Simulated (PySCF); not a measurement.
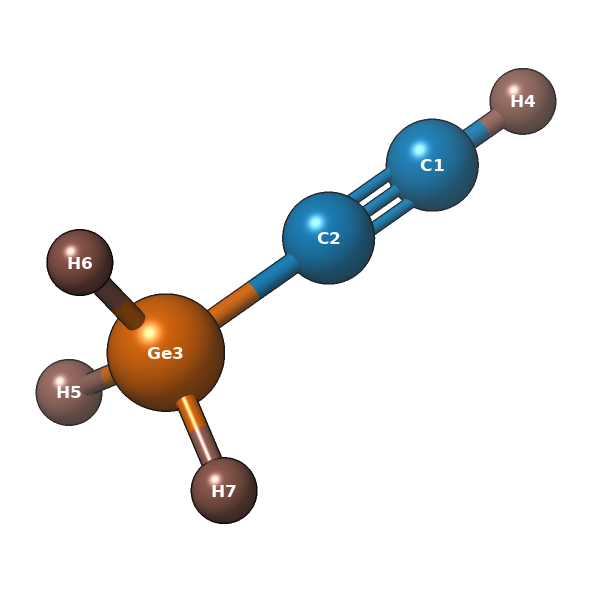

The computed structure is the end point of a GFN2-xTB optimisation. No frequency run is at hand to confirm it as a minimum. Method: delta-SCF UKS SCAN, pcX-2 on the ionised atom, pcseg-1 elsewhere, spin-free X2C (PySCF 2.14.0).

Give the core-electron binding energies (to vacuum) of C1 1s, C2 1s.

| atom | level | binding energy (eV) |
| --- | --- | --- |
| C1 | 1s | 290.4 |
| C2 | 1s | 290.3 |

The geometry is semi-empirical. Around Ge such bond lengths and angles can be off by a tenth of an ångström or more and by several degrees, and values that hang on the shape move with them.

The PySCF run behind this (7 atoms in its input) needed 4.9 s of wall time on one thread (processor not recorded).
